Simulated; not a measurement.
A series of calculations on C2H6BNOS

Part 1: Relaxation

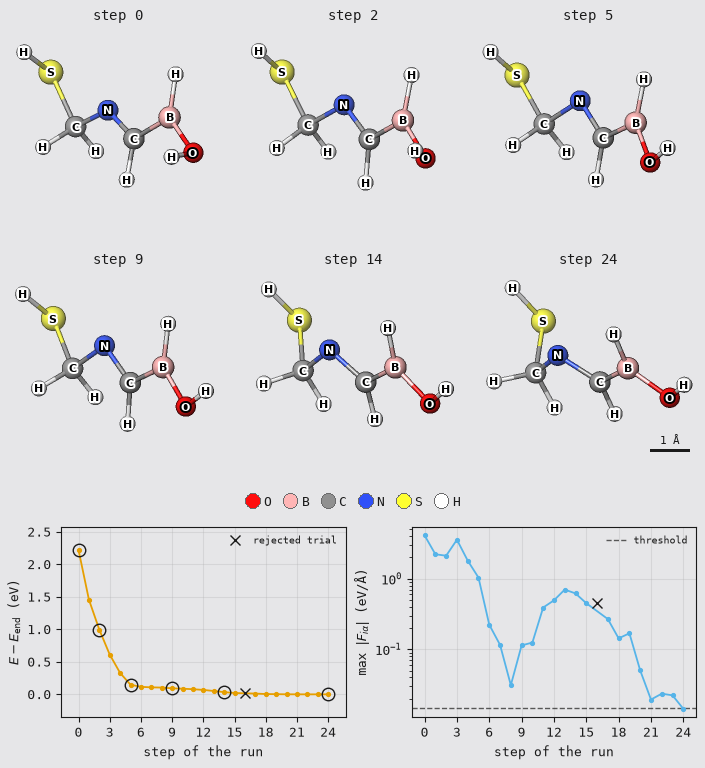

Frames of a relaxation of C2H6BNOS, marked on the history of the run. A ball-and-stick model, seen from a free direction.

The run was meant to prepare an end point of a later path (torsion) calculation, from a guessed geometry; whether the relaxed structure still is that end point isn't judged here.

Theory: RKS PBE-D4/STO-3G. Set-up: no spin polarisation; force threshold 0.015 eV/Å; at most 40 steps.

> Describe the path.

The energy falls by 2.223 eV in 23 accepted moves (24 points after the start). The largest force component goes from 4.1 to 0.014 eV/Å. The line search rejected the trial step at point 16 of the run, counted from 0. The largest move after the best rigid fit is that of an H atom, 1.25 Å. Largest moves by element: H 1.25 Å, N 0.69 Å, S 0.63 Å, B 0.43 Å, O 0.37 Å, C 0.31 Å. Near-neighbour distances that change, for instance: C–N 1.426 → 1.543 Å, C–N 1.264 → 1.342 Å, H–S 1.430 → 1.371 Å, B–O 1.427 → 1.374 Å. Among the angles between lasting bonds that change: C–N–C 126.6° → 112.4°, B–C–N 123.1° → 118.8°, N–C–H 118.3° → 121.1°. Among other motions, groups turn about B–O by about 85°, C–N by about 60°. From step 0 to 2: an H atom moves most (0.37 Å), energy −1.228 eV. From step 2 to 5: an H atom moves most (0.47 Å), energy −0.847 eV. From step 5 to 9: an H atom moves most (0.25 Å), energy −0.056 eV. From step 9 to 14: an H atom moves most (0.46 Å), energy −0.059 eV. From step 14 to 24: H atoms move most (0.27 Å), energy −0.034 eV.

```tsv
step	E − E(0), eV	largest force component, eV/Å	note
0	0.0000	4.1068	
1	-0.7652	2.2225	
2	-1.2277	2.1178	
3	-1.6105	3.5668	
4	-1.8937	1.8061	
5	-2.0743	1.0380	
6	-2.1074	0.2231	
7	-2.1152	0.1158	
8	-2.1183	0.0312	
9	-2.1299	0.1138	
10	-2.1359	0.1249	
11	-2.1437	0.3915	
12	-2.1543	0.4946	
13	-2.1712	0.7023	
14	-2.1884	0.6197	
15	-2.2021	0.4506	
16	-2.1985	0.4519	rejected
17	-2.2107	0.2686	
18	-2.2178	0.1432	
19	-2.2200	0.1690	
20	-2.2220	0.0504	
21	-2.2224	0.0195	
22	-2.2227	0.0236	
23	-2.2228	0.0223	
24	-2.2228	0.0144
```

Limits of the set-up: STO-3G is a minimal basis, so the numbers are rough.

Part 2: Relaxation

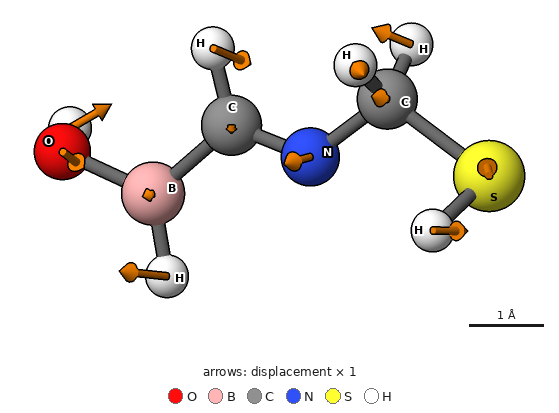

A relaxation of C2H6BNOS. The starting structure is drawn; orange arrows show the displacements, at their true length. The two geometries are superimposed by the best rigid fit.

Style: ball-and-stick. Shown at a tilt.

The run was meant to prepare an end point of a later path (torsion) calculation, from a guessed geometry; whether the relaxed structure still is that end point isn't judged here.

Level of theory: RKS PBE-D4/STO-3G. Settings: no spin polarisation; force threshold 0.015 eV/Å; at most 40 steps.

### Which element moves most?

Hydrogen: up to 0.97 Å, against 0.66 Å for oxygen.

### Describe the change and its energy.

An H atom moves most after the best rigid fit: 0.97 Å. By element the largest moves are H 0.97 Å, O 0.66 Å, N 0.64 Å, S 0.58 Å, C 0.35 Å, B 0.19 Å. Among the contacts that change: C–N 1.426 → 1.543 Å, C–N 1.264 → 1.340 Å, H–S 1.430 → 1.371 Å, B–O 1.427 → 1.371 Å. Among the angles between lasting bonds that change: C–N–C 126.6° → 112.6°, O–B–H 120.9° → 115.8°, B–C–N 123.1° → 119.5°. Among other motions, groups turn about B–O by about 85°, C–N by about 60°. Over 20 accepted moves (22 points after the start) the energy falls by 2.205 eV. The largest force component goes from 4.6 to 0.01 eV/Å. The line search rejected the trial steps at points 7, 12 of the run, counted from 0. Cost: 39 s on 1 thread of Intel(R) Xeon(R) 6975P-C (Granite Rapids), with other jobs on the host, peak memory 0.2 GiB.

Limits of the set-up: STO-3G is a minimal basis, so the numbers are rough.

Part 3: Path

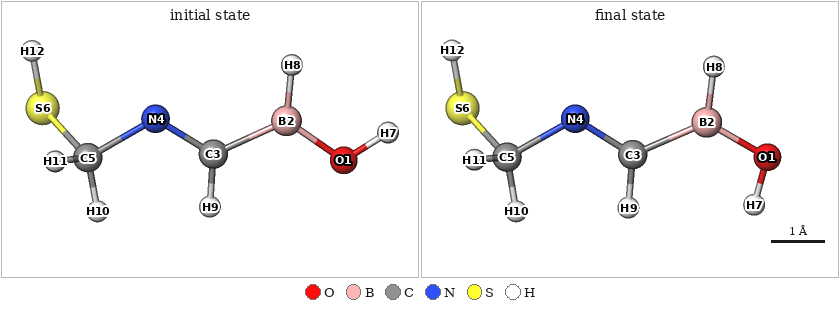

The two relaxed end points of a path for C2H6BNOS. Style: ball-and-stick. Shown face on.

All numbers below come from RKS PBE-D4/STO-3G.

Input file:
```yaml
crystal:
  periodic: [false, false, false]
  atoms:
    - { symbol: O, position_ang: [-0.759459, 2.988882, -0.029209] }
    - { symbol: B, position_ang: [-0.540353, 1.821679, 0.661018] }
    - { symbol: C, position_ang: [0.019077, 0.623284, -0.173356] }
    - { symbol: "N", position_ang: [0.290615, -0.530227, 0.455804] }
    - { symbol: C, position_ang: [0.798876, -1.621501, -0.508634] }
    - { symbol: S, position_ang: [-0.450447, -2.956582, -0.624776] }
    - { symbol: H, position_ang: [-1.1209, 3.688444, 0.633502] }
    - { symbol: H, position_ang: [-0.754038, 1.723466, 1.819828] }
    - { symbol: H, position_ang: [0.19502, 0.738211, -1.274765] }
    - { symbol: H, position_ang: [0.985419, -1.241177, -1.540025] }
    - { symbol: H, position_ang: [1.758273, -2.002291, -0.087091] }
    - { symbol: H, position_ang: [-0.345082, -3.287488, 0.701603] }
basis:
  gaussian: { orbitals: STO-3G }
hamiltonian:
  xc: pbe
  dispersion: d4
neb:
  order_check: false
  images: 7
  f_tol: 0.03
  max_iterations: 60
  initial_path: idpp
  final_atoms:
    - { symbol: O, position_ang: [-0.89207265, 3.05928375, 0.45492684] }
    - { symbol: B, position_ang: [-0.57812167, 1.81325672, 0.93350764] }
    - { symbol: C, position_ang: [-0.03244973, 0.67567108, 0.00352433] }
    - { symbol: "N", position_ang: [0.28620215, -0.51377383, 0.53264169] }
    - { symbol: C, position_ang: [0.7672717, -1.52575965, -0.52763339] }
    - { symbol: S, position_ang: [-0.47330088, -2.86387731, -0.6888965] }
    - { symbol: H, position_ang: [-0.70712492, 3.06877111, -0.56074084] }
    - { symbol: H, position_ang: [-0.73986741, 1.65199366, 2.09061283] }
    - { symbol: H, position_ang: [0.09405369, 0.86673021, -1.09810927] }
    - { symbol: H, position_ang: [0.90779511, -1.06902354, -1.53505642] }
    - { symbol: H, position_ang: [1.74654966, -1.92255901, -0.17200857] }
    - { symbol: H, position_ang: [-0.30193407, -3.29601318, 0.60113065] }
```

Run as
```bash
dft run input.yaml --threads 1 --pin off --max-ram 2048MiB --backend cpu --events-out ev --progress --plain --runs-dir out
```

Question: Predict the minimum-energy path and its barrier.

Answer: The barrier is about 1.14 eV in both directions, with image 4 at the top; the ends have nearly the same energy. The motion is a rotation about the O1–B2 bond by about 180°. No bond forms or breaks between the ends. Bond angles that change up to the highest image, for instance: B2–O1–H7 108.1° → 121.7°, O1–B2–C3 116.1° → 121.1°. The band is converged.

Energies of the converged images:

```tsv
image	path (Å)	E (eV)
0	0.00	0.000
1	0.33	0.013
2	0.65	0.183
3	0.98	0.712
4	1.31	1.144
5	1.70	0.580
6	2.09	0.091
7	2.48	0.011
8	2.87	0.004
```

The geometry at the top of the path:

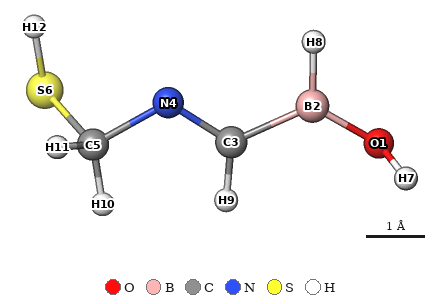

Limits of the set-up: STO-3G is a minimal basis, so the numbers are rough.
